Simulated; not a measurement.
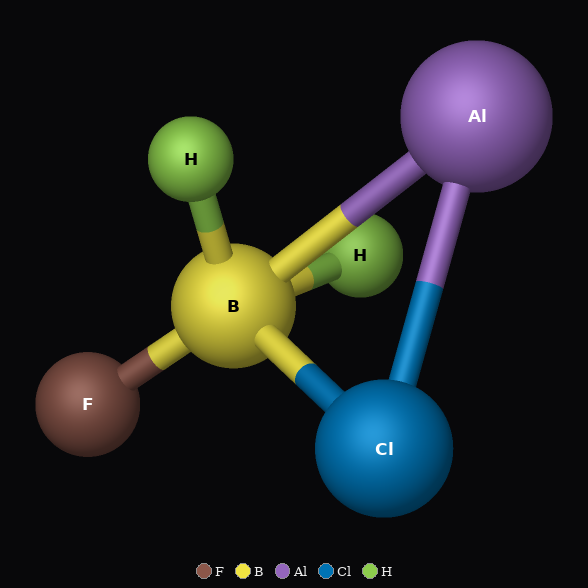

Computed geometry: PBE0-D4/def2-TZVP optimisation. No frequency run is at hand to confirm it as a minimum. Method: RKS PBE0-D4/def2-TZVPP.

> Give the HOMO energy (Kohn–Sham orbital) at this level.

−7.19 eV.

> Give the LUMO energy (Kohn–Sham orbital) at this level.

−1.60 eV.

Time and hardware: the PBE0-D4/def2-TZVPP run behind this (6 atoms in its input) took 1.4 s of wall time on 2 threads of Intel Xeon 6975P-C. The host was shared, and the program was a development build.
